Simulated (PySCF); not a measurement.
# C5H7F3Si: a tour of settings

Aim: see how C5H7F3Si (`FC(F)(F)[C@@H]1C=CC[SiH2]1`) answers to the choice of functional, basis, grid and SCF options, and what happens with inputs that are wrong on purpose.

Computed with PySCF 2.14.0, with density-fitted response routines of our own, on a single molecule in the gas phase. Atoms count from 0, in the outputs and in this text.

## (1) Starting geometry

16 atoms, charge 0, multiplicity 1; geometry from: GFN2-xTB.

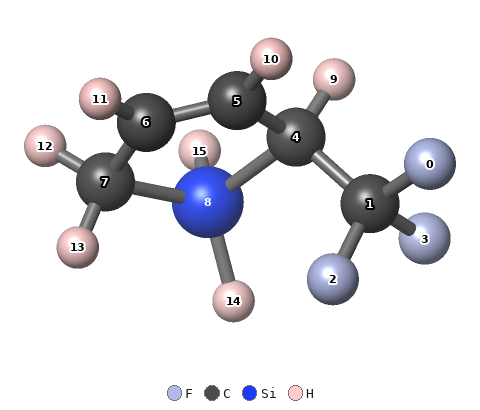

As it starts; fluorine light blue, carbon dark grey, silicon blue, hydrogen pink, atoms numbered.

## (2) Nuclear shieldings: PBE0/6-31G*

Job settings and geometry (Å):

```
{"job": {"kind": "nmr", "xc": "PBE0", "basis": "6-31G*", "pop": true, "scf": {"guess": "huckel", "damp": 0.3}}, "charge": 0, "multiplicity": 1}
F     -2.702105    -0.957593     0.727101
C     -1.872249     0.084727     0.535445
F     -1.362762     0.379523     1.745006
F     -2.663257     1.126186     0.205559
C     -0.810778    -0.169070    -0.494183
C      0.042989    -1.335273    -0.075634
C      1.320994    -1.117317     0.179170
C      1.873938     0.269690     0.036848
Si     0.409988     1.313743    -0.599917
H     -1.337790    -0.388713    -1.425795
H     -0.423273    -2.304359     0.019099
H      1.988455    -1.907766     0.488698
H      2.732089     0.263319    -0.636146
H      2.250659     0.611573     1.002581
H      0.016692     2.409644     0.278752
H      0.528812     1.730627    -1.997995
```

Method: GIAO PBE0/6-31G* NMR shielding, non-relativistic, gas phase.

Started as:

```bash
$ OMP_NUM_THREADS=1 python probes_run.py task.json out
```

One launch serves the whole session: the jobs run in the order shown.

Log:

```text
damping 0.30 in the first 6 cycles
final grid: 140384 points
cycle   1  E = -775.1028492568  dE =  4.492e+00  |g| = 5.941e+00  |ddm| = 6.818e+00
cycle   2  E = -771.0595048865  dE =  4.043e+00  |g| = 5.946e+00  |ddm| = 1.835e+01
cycle   3  E = -702.4581353445  dE =  6.860e+01  |g| = 1.436e+01  |ddm| = 2.803e+01
cycle   4  E = -600.1836371817  dE =  1.023e+02  |g| = 1.647e+01  |ddm| = 3.111e+01
cycle   5  E = -558.4432884095  dE =  4.174e+01  |g| = 1.719e+01  |ddm| = 4.802e+01
cycle   6  E = -277.4258283811  dE =  2.810e+02  |g| = 1.701e+01  |ddm| = 4.879e+01
cycle   7  E = -406.2378545602  dE = -1.288e+02  |g| = 1.771e+01  |ddm| = 4.650e+01
cycle   8  E = -634.8959471544  dE = -2.287e+02  |g| = 1.464e+01  |ddm| = 6.125e+01
cycle   9  E = -740.3222674931  dE = -1.054e+02  |g| = 1.062e+01  |ddm| = 5.791e+01
cycle  10  E = -764.8190566453  dE = -2.450e+01  |g| = 6.789e+00  |ddm| = 2.421e+01
cycle  11  E = -777.6195390899  dE = -1.280e+01  |g| = 4.048e+00  |ddm| = 1.745e+01
cycle  12  E = -774.2054570943  dE =  3.414e+00  |g| = 4.935e+00  |ddm| = 1.481e+01
cycle  13  E = -782.9438432542  dE = -8.738e+00  |g| = 7.693e-01  |ddm| = 6.230e+00
cycle  14  E = -782.9828003562  dE = -3.896e-02  |g| = 7.891e-01  |ddm| = 1.281e+00
cycle  15  E = -783.1005238867  dE = -1.177e-01  |g| = 1.060e-01  |ddm| = 6.287e-01
cycle  16  E = -783.1025349695  dE = -2.011e-03  |g| = 5.881e-02  |ddm| = 1.489e-01
cycle  17  E = -783.1031935112  dE = -6.585e-04  |g| = 1.793e-02  |ddm| = 5.665e-02
cycle  18  E = -783.1032568666  dE = -6.336e-05  |g| = 4.089e-03  |ddm| = 1.764e-02
cycle  19  E = -783.1032601913  dE = -3.325e-06  |g| = 2.018e-03  |ddm| = 5.235e-03
cycle  20  E = -783.1032610856  dE = -8.942e-07  |g| = 3.966e-04  |ddm| = 1.849e-03
cycle  21  E = -783.1032611185  dE = -3.290e-08  |g| = 1.979e-04  |ddm| = 5.549e-04
cycle  22  E = -783.1032611278  dE = -9.334e-09  |g| = 4.150e-05  |ddm| = 2.197e-04
cycle  23  E = -783.1032611282  dE = -3.920e-10  |g| = 1.180e-05  |ddm| = 5.442e-05
converged SCF energy = -783.1032611282

GIAO shielding tensors (ppm)
atom      isotropic    diamagn.    paramagn.     s11        s22        s33       span
  0 F      274.378     471.659    -197.281    191.302    277.554    354.279    162.978
  1 C       67.826     242.245    -174.420     60.384     68.193     74.900     14.516
  2 F      276.219     476.784    -200.564    194.375    276.239    358.044    163.669
  3 F      264.759     472.740    -207.982    180.599    254.134    359.542    178.943
  4 C      157.557     252.906     -95.349    140.291    158.176    174.204     33.913
  5 C       73.434     255.223    -181.789    -23.297     91.716    151.884    175.181
  6 C       64.596     254.094    -189.498    -33.122     74.359    152.551    185.673
  7 C      180.408     250.643     -70.234    166.196    172.600    202.429     36.232
  8 Si     421.775     883.942    -462.167    376.658    426.492    462.174     85.516
  9 H       29.556      30.357      -0.801     26.682     27.745     34.243      7.561
 10 H       26.392      29.971      -3.579     23.662     27.246     28.267      4.605
 11 H       26.188      29.328      -3.140     24.043     26.536     27.987      3.944
 12 H       30.718      29.389       1.328     25.978     28.202     37.973     11.995
 13 H       30.569      30.073       0.497     26.520     27.872     37.316     10.797
 14 H       27.642      30.709      -3.068     24.082     26.865     31.978      7.896
 15 H       27.820      30.238      -2.418     24.017     25.678     33.766      9.749
```

Wall time 68 s (1 thread of Arm Neoverse N1, shared host); peak memory 0.69 GiB.

The references, computed at this level on geometries of the same kind, shield at (ppm): ¹H TMS 32.41, ¹³C TMS 196.4, ²⁹Si TMS 415.5, ¹⁹F CFCl3 192.5. Their shielding less the atom's gives the shift. The references are single molecules in the gas phase, so shifts against H2O, NH3, PH3, H3PO4 or CFCl3 are not on the usual liquid scales and can be off by tens of ppm. Atoms listed in one row are averaged.

```
     atoms                                                environment  σ (ppm)  δ (ppm)
        C6                                                  alkene CH     64.6    131.8
        C1                                                 CF3 carbon     67.8    128.6
        C5                                                  alkene CH     73.4    123.0
        C4                                allylic sp3 CH bonded to Si    157.6     38.8
        C7                               allylic sp3 CH2 bonded to Si    180.4     16.0
       H11                                   hydrogen on an alkene CH    26.19     6.22
       H10                                   hydrogen on an alkene CH    26.39     6.02
       H14  hydrogen on a silicon bonded to 2 C, in a 5-membered ring    27.64     4.77
       H15  hydrogen on a silicon bonded to 2 C, in a 5-membered ring    27.82     4.59
        H9                 hydrogen on an allylic sp3 CH bonded to Si    29.56     2.86
       H13                hydrogen on an allylic sp3 CH2 bonded to Si    30.57     1.84
       H12                hydrogen on an allylic sp3 CH2 bonded to Si    30.72     1.69
F0, F2, F3                                    fluorine of a CF3 group    271.8    -79.2
       Si8           silicon bonded to 2 C, 2 H, in a 5-membered ring    421.8     -6.3
```

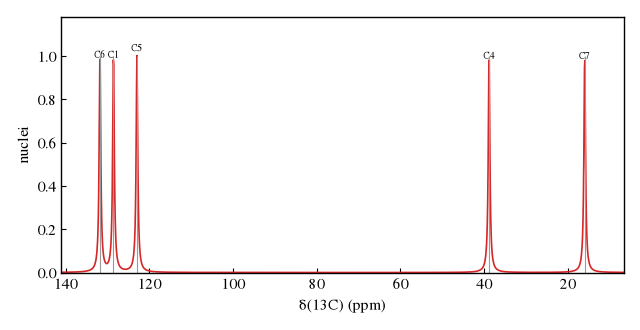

¹³C lines at the computed shifts, without couplings. Lines are broadened to a width of 0.46 ppm (Lorentzian).

Charges from the same density, by scheme (e):

| atoms | Mulliken | IAO | Hirshfeld | ESP fit |
| --- | --- | --- | --- | --- |
| F0, F2, F3 | -0.31 | -0.29 | -0.10 | -0.14 |
| C1 | 0.96 | 0.81 | 0.25 | 0.31 |
| C4 | -0.55 | -0.43 | -0.13 | -0.10 |
| C5 | -0.14 | -0.16 | -0.06 | -0.28 |
| C6 | -0.13 | -0.13 | -0.04 | -0.08 |
| C7 | -0.61 | -0.55 | -0.14 | -0.16 |
| Si8 | 0.51 | 0.74 | 0.31 | 0.28 |

IAO charges:

F0 -0.29; C1 0.81; F2 -0.29; F3 -0.29; C4 -0.43; C5 -0.16; C6 -0.13; C7 -0.55; Si8 0.74; H9 0.17; H10 0.15; H11 0.15; H12 0.16; H13 0.16; H14 -0.10; H15 -0.11

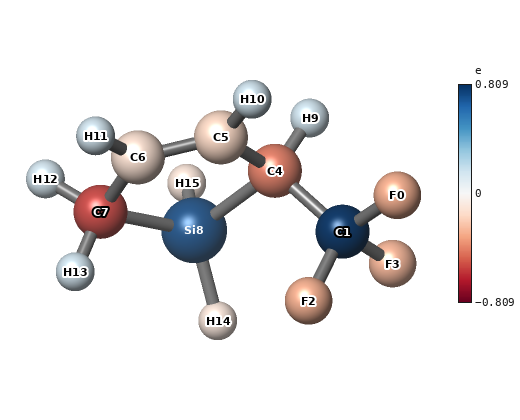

IAO charges, as colours on the atoms.

Mayer bond orders: F0–C1 0.97, C1–F2 0.94, C1–F3 0.94, C1–C4 0.99, C4–C5 1.00, C5–C6 1.93, C6–C7 1.02, C7–Si8 0.94, Si8–C4 0.86.

Ring of atoms C4, C5, C6, C7, Si8: NICS(0) -2.2, NICS(1) -2.6, NICS(1)zz -1.6 ppm (means of both faces).

Orbitals, density, ELF and potential are computed afterwards from the orbital file.

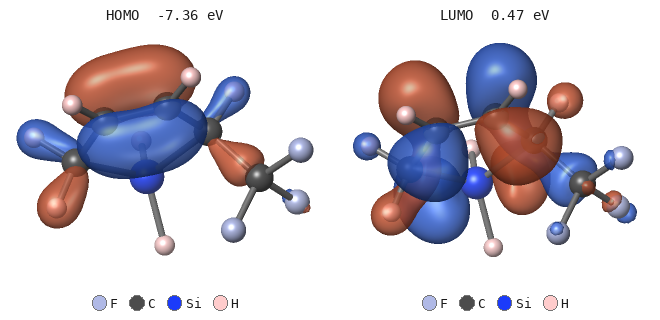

Frontier orbitals at PBE0/6-31G*; each surface holds 70 % of the orbital's density, blue and red mark the sign.

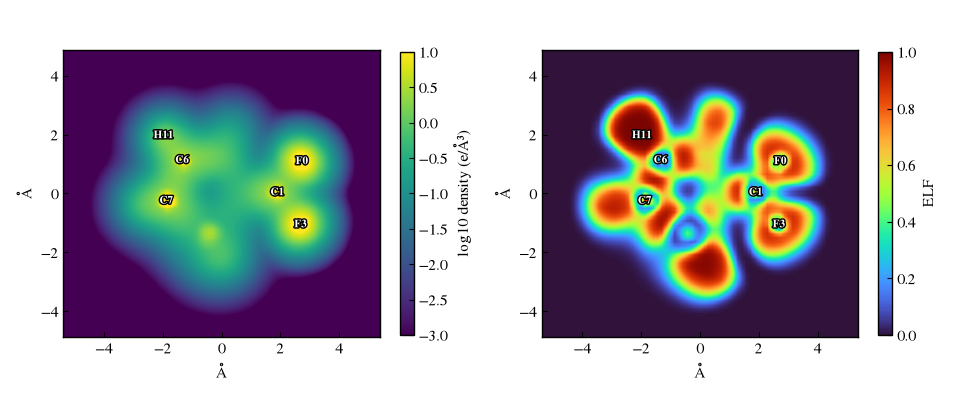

Density (left) and ELF (right) in a plane through or near 6 of the atoms.

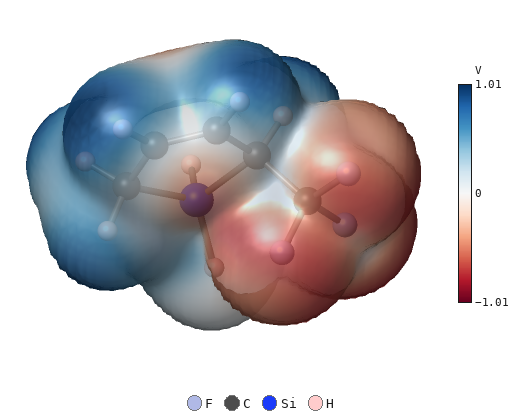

Electrostatic potential on the surface of density 0.002 e/bohr³; red is low, blue high. It runs from -0.73 V near F3 to 1.01 V near Si8.

## (3) Spin-spin couplings: B97-D/pcSseg-1

The job, as its differences from that of step 2:

```diff
@@ -1,2 +1,2 @@
-{"job": {"kind": "nmr", "xc": "PBE0", "basis": "6-31G*", "pop": true, "scf": {"guess": "huckel", "damp": 0.3}}, "charge": 0, "multiplicity": 1}
+{"job": {"kind": "j", "xc": "B97-D", "basis": "pcSseg-1"}, "charge": 0, "multiplicity": 1}
 F     -2.702105    -0.957593     0.727101
```

With the program's defaults for keys left out, this is: B97-D/pcSseg-1 indirect spin-spin coupling, non-relativistic, gas phase.

Log:

```text
coarse grid: 14656 points
cycle   1  E = -783.1402130617  dE =  1.165e+00  |g| = 1.072e+00  |ddm| = 3.714e+00
cycle   2  E = -782.7137000753  dE =  4.265e-01  |g| = 1.933e+00  |ddm| = 1.791e+00
cycle   3  E = -783.3377368868  dE = -6.240e-01  |g| = 1.645e-01  |ddm| = 1.221e+00
cycle   4  E = -783.3408764929  dE = -3.140e-03  |g| = 1.212e-01  |ddm| = 2.437e-01
cycle   5  E = -783.3445634622  dE = -3.687e-03  |g| = 3.294e-02  |ddm| = 1.233e-01
cycle   6  E = -783.3448033190  dE = -2.399e-04  |g| = 1.055e-02  |ddm| = 3.176e-02
cycle   7  E = -783.3448313655  dE = -2.805e-05  |g| = 2.108e-03  |ddm| = 1.195e-02
cycle   8  E = -783.3448321410  dE = -7.755e-07  |g| = 5.003e-04  |ddm| = 2.460e-03
final grid: 140384 points
cycle   9  E = -783.3946058319  dE = -5.612e-05  |g| = 3.143e-02  |ddm| = 4.667e-02
cycle  10  E = -783.3942980958  dE =  3.077e-04  |g| = 5.415e-02  |ddm| = 5.046e-02
cycle  11  E = -783.3947413321  dE = -4.432e-04  |g| = 3.973e-03  |ddm| = 3.443e-02
cycle  12  E = -783.3947443017  dE = -2.970e-06  |g| = 1.778e-03  |ddm| = 4.790e-03
cycle  13  E = -783.3947451104  dE = -8.088e-07  |g| = 4.365e-04  |ddm| = 1.753e-03
cycle  14  E = -783.3947451552  dE = -4.474e-08  |g| = 7.035e-05  |ddm| = 4.271e-04
cycle  15  E = -783.3947451561  dE = -8.922e-10  |g| = 2.578e-05  |ddm| = 7.198e-05
converged SCF energy = -783.3947451561

Indirect spin-spin couplings (Hz)
  i      j    bonds     total        FC       PSO       DSO        SD
  0 F    1 C    1   -290.136  -263.991   -35.152     1.513     7.494
  0 F    2 F    2     97.270    98.599   -47.694    -0.010    46.375
  0 F    3 F    2    106.187   101.047   -42.517    -0.086    47.743
  0 F    4 C    2     15.415    18.415    -4.355     0.141     1.213
  0 F    5 C    3      2.420     3.059    -0.780     0.196    -0.055
  0 F    6 C    4      0.786     0.426     0.382    -0.166     0.144
  0 F    7 C    4      1.417     1.488     0.195    -0.219    -0.047
  0 F    8 Si   3    -11.405   -10.418    -0.734     0.212    -0.465
  0 F    9 H    3      2.204     2.062     0.127     0.393    -0.378
  0 F   10 H    4      1.722     1.810    -1.136     1.213    -0.166
  0 F   11 H    5     -0.231    -0.191     0.669    -0.712     0.002
  0 F   12 H    5      0.191     0.365     0.916    -1.096     0.006
  0 F   13 H    5      0.846     1.050     0.687    -0.844    -0.048
  0 F   14 H    4     -0.712    -0.038     0.476    -1.159     0.009
  0 F   15 H    4      0.939     1.164     0.847    -1.115     0.042
  1 C    2 F    1   -277.909  -252.337   -34.924     1.562     7.790
  1 C    3 F    1   -280.876  -256.974   -33.543     1.523     8.118
  1 C    8 Si   2      1.747     1.688     0.062    -0.072     0.069
  1 C    9 H    2     -7.588    -7.623    -0.487     0.522         -
  1 C   10 H    3      1.576     1.539    -0.222     0.258         -
  1 C   11 H    4     -1.664    -1.647     0.157    -0.174         -
  1 C   12 H    4      2.066     2.117     0.177    -0.228         -
  1 C   13 H    4      1.128     1.156     0.005    -0.032         -
  1 C   14 H    3      1.516     1.452    -0.259     0.322         -
  1 C   15 H    3      2.237     2.332     0.036    -0.130         -
  2 F    3 F    2    118.677    93.408   -24.860     0.020    50.109
  2 F    4 C    2     36.363    39.749    -4.379     0.192     0.801
  2 F    5 C    3     -0.571    -0.455    -0.519     0.212     0.190
  2 F    6 C    4      0.438     0.666    -0.119     0.084    -0.193
  2 F    8 Si   3     -8.049    -8.335     0.182    -0.110     0.214
  2 F    9 H    3     18.423    19.872     0.364    -1.890     0.077
  2 F   10 H    4      0.262     0.053     0.613    -0.252    -0.152
  2 F   11 H    5     -0.515    -0.431     0.283    -0.470     0.103
  2 F   13 H    5      0.342     0.318    -0.643     0.612     0.056
  2 F   14 H    4      6.710     6.339    -0.841     1.291    -0.079
  2 F   15 H    4      2.712     3.249     0.835    -1.296    -0.076
  3 F    4 C    2     36.535    41.071    -5.320     0.185     0.599
  3 F    5 C    3      8.816     8.512     0.356    -0.266     0.214
  3 F    6 C    4      1.121     1.016     0.592    -0.275    -0.211
  3 F    7 C    4      0.627     0.644     0.357    -0.212    -0.162
  3 F    8 Si   3     -3.822    -4.023     0.379    -0.080    -0.099
  3 F    9 H    3     -0.718    -0.254    -0.404     0.472    -0.532
  3 F   10 H    4      0.580     1.119     0.759    -1.269    -0.029
  3 F   11 H    5      3.214     3.286     1.091    -1.243     0.081
  3 F   12 H    5     -0.408    -0.200     0.888    -1.080    -0.016
  3 F   13 H    5     -0.290    -0.065     0.640    -0.763    -0.102
  3 F   14 H    4      5.049     4.741    -0.631     1.057    -0.119
  4 C    8 Si   1    -71.897   -71.363     1.247    -0.152    -1.629
  4 C    9 H    1    141.945   139.537     1.005     1.403         -
  4 C   10 H    2      1.599     1.633    -0.030    -0.003         -
  4 C   11 H    3      8.429     8.528     0.269    -0.368         -
  4 C   12 H    3      0.329     0.436     0.093    -0.201         -
  4 C   13 H    3     -0.828    -0.710     0.044    -0.162         -
  4 C   14 H    2     -0.462    -0.287    -0.130    -0.044         -
  4 C   15 H    2      1.956     2.118    -0.177     0.016         -
  5 C    8 Si   2     -4.813    -5.032     0.210    -0.026     0.035
  5 C    9 H    2     -7.666    -7.700    -0.079     0.113         -
  5 C   10 H    1    155.311   153.908     0.334     1.069         -
  5 C   11 H    2     -0.291     1.320    -1.239    -0.373         -
  5 C   12 H    3      8.259     8.420     0.158    -0.319         -
  5 C   13 H    3      8.779     8.950     0.110    -0.280         -
  5 C   14 H    3      1.454     1.683     0.059    -0.289         -
  5 C   15 H    3      1.020     1.201     0.032    -0.212         -
  6 C    8 Si   2     -2.648    -2.941     0.269    -0.020     0.043
  6 C    9 H    3      7.409     7.567     0.135    -0.292         -
  6 C   10 H    2     -1.259     0.339    -1.218    -0.380         -
  6 C   11 H    1    152.282   151.014     0.352     0.916         -
  6 C   12 H    2     -7.454    -7.420     0.008    -0.041         -
  6 C   13 H    2     -8.137    -8.159     0.036    -0.014         -
  6 C   14 H    3      2.198     2.436     0.049    -0.287         -
  6 C   15 H    3      0.971     1.177     0.039    -0.245         -
  7 C    8 Si   1    -76.929   -76.834     1.500    -0.109    -1.487
  7 C    9 H    3      0.104     0.233     0.125    -0.254         -
  7 C   10 H    3      8.602     8.726     0.312    -0.436         -
  7 C   11 H    2      2.565     2.688     0.104    -0.226         -
  7 C   12 H    1    134.251   131.835     1.508     0.907         -
  7 C   13 H    1    134.892   132.478     1.486     0.928         -
  7 C   14 H    2      3.134     3.367    -0.059    -0.174         -
  7 C   15 H    2      2.660     2.892    -0.032    -0.200         -
  8 Si   9 H    2      5.709     5.654     0.205     0.013    -0.163
  8 Si  10 H    3     -8.592    -8.667    -0.243     0.290     0.029
  8 Si  11 H    3    -11.719   -11.801    -0.240     0.296     0.026
  8 Si  12 H    2      3.764     3.725     0.167     0.082    -0.210
  8 Si  13 H    2      4.022     3.934     0.208     0.064    -0.185
  8 Si  14 H    1   -243.653  -243.545     0.962    -0.357    -0.713
  8 Si  15 H    1   -231.060  -230.924     0.838    -0.311    -0.663
  9 H   10 H    3      2.607     2.452     0.139     0.015         -
  9 H   11 H    4     -2.326    -2.093     1.315    -1.549         -
  9 H   12 H    4      0.419     0.686     0.728    -0.995         -
  9 H   13 H    4      1.970     2.375     1.316    -1.721         -
  9 H   14 H    3      0.860     1.509     0.830    -1.479         -
  9 H   15 H    3      3.442     3.299    -0.507     0.651         -
 10 H   11 H    3      4.806     5.108     0.129    -0.431         -
 10 H   12 H    4     -2.510    -2.252     1.347    -1.605         -
 10 H   13 H    4     -2.891    -2.634     1.314    -1.571         -
 10 H   14 H    4     -0.214     0.265     1.114    -1.593         -
 10 H   15 H    4     -0.405    -0.019     0.946    -1.333         -
 11 H   12 H    3      2.953     2.931     0.495    -0.473         -
 11 H   13 H    3      2.706     2.694     0.580    -0.568         -
 12 H   13 H    2    -15.389   -15.724     2.236    -1.902         -
 12 H   14 H    3      1.040     1.773     0.896    -1.629         -
 12 H   15 H    3      3.184     3.233    -0.165     0.116         -
 13 H   14 H    3      2.712     2.715    -0.312     0.309         -
 13 H   15 H    3      2.477     3.295     1.053    -1.871         -
 14 H   15 H    2      4.480     5.779     0.689    -1.988         -
```

It took 79 s on 1 thread of Arm Neoverse N1, shared host; peak memory 0.74 GiB.

This basis has no tight s functions, so the Fermi-contact terms are rough.

A choice of the couplings up to four bonds, sorted by the number of bonds, with means over like pairs; isotopes 13C, 19F, 1H, 29Si:

```
   pair  bonds  J (Hz)  Fermi contact (Hz)  dihedral (°)
  F0–C1      1  -283.0              -257.8             –
Si8–H14      1  -243.7              -243.5             –
Si8–H15      1  -231.1              -230.9             –
 C5–H10      1   155.3               153.9             –
 C6–H11      1   152.3               151.0             –
  C4–H9      1   141.9               139.5             –
 C7–H13      1   134.9               132.5             –
 C7–H12      1   134.3               131.8             –
 C7–Si8      1   -76.9               -76.8             –
  F0–F2      2   107.4                97.7             –
  F0–C4      2    29.4                33.1             –
H12–H13      2   -15.4               -15.7             –
 C6–H13      2    -8.1                -8.2             –
  C5–H9      2    -7.7                -7.7             –
  C1–H9      2    -7.6                -7.6             –
 C6–H12      2    -7.5                -7.4             –
 Si8–H9      2     5.7                 5.7             –
 C5–Si8      2    -4.8                -5.0             –
Si8–H11      3   -11.7               -11.8           177
 C5–H13      3     8.8                 8.9           119
 C7–H10      3     8.6                 8.7          -179
Si8–H10      3    -8.6                -8.7          -178
 C4–H11      3     8.4                 8.5           180
 C5–H12      3     8.3                 8.4          -125
 F0–Si8      3    -7.8                -7.6             –
  C6–H9      3     7.4                 7.6           127
  F0–H9      3     6.6                 7.2             –
 F0–H14      4     3.7                 3.7             –
H10–H13      4    -2.9                -2.6             –
H10–H12      4    -2.5                -2.3             –
 H9–H11      4    -2.3                -2.1             –
 C1–H12      4     2.1                 2.1             –
 H9–H13      4     2.0                 2.4             –
 C1–H11      4    -1.7                -1.6             –
 F0–H15      4     1.2                 1.5             –
 C1–H13      4     1.1                 1.2             –
```

The spin-dipole term was solved for some atoms only; pairs without it lack that part.

The response was solved for the nuclei of F, H, Si alone, so couplings that need other nuclei can be missing.

Joined with the shifts from before (PBE0/6-31G*, unscaled), the couplings predict the line list below for 400 MHz.

¹H NMR δ 6.22 (dq, J = 4.8, 2.7 Hz, 1H), 6.02 (dq, J = 4.8, 2.7 Hz, 1H), 4.77 (m, 1H), 4.59 (m, 1H), 2.86 (qdq, J = 6.6, 3.4, 2.3 Hz, 1H), 1.84 (m, 1H), 1.69 (m, 1H).

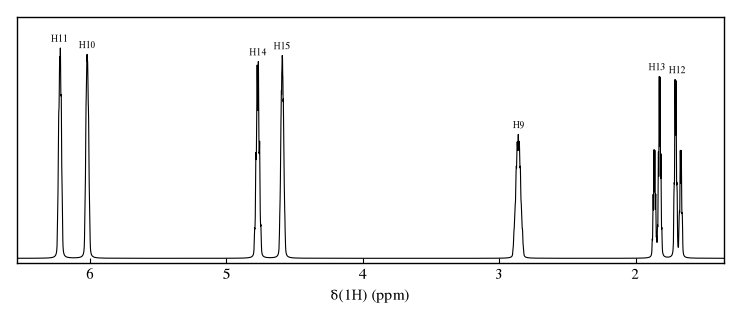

Simulated proton spectrum at 400 MHz, by exact diagonalisation of each spin system; lines 1.2 Hz wide, exchangeable protons uncoupled.

## (4) Shielding tensors: PBE0/MINI

The job, as its differences from that of step 3:

```diff
@@ -1,2 +1,2 @@
-{"job": {"kind": "j", "xc": "B97-D", "basis": "pcSseg-1"}, "charge": 0, "multiplicity": 1}
+{"job": {"kind": "nmr", "xc": "PBE0", "basis": "MINI", "pop": false, "scf": {"diis": false, "max_cycle": 59}}, "charge": -1, "multiplicity": 1}
 F     -2.702105    -0.957593     0.727101
```

With the program's defaults for keys left out, this is: PBE0/MINI.

Log:

```text
RuntimeError: Electron number 79 and spin 0 are not consistent
Note mol.spin = 2S = Nalpha - Nbeta, not 2S+1
```

Run time: 0.04 s. Hardware: 1 thread of Arm Neoverse N1, shared host.

Diagnosis: Charge and multiplicity don't fit the number of electrons: an even count needs an odd multiplicity, and the reverse. Cure: mend the charge or the multiplicity.

(Continued in part 2 of 2.)
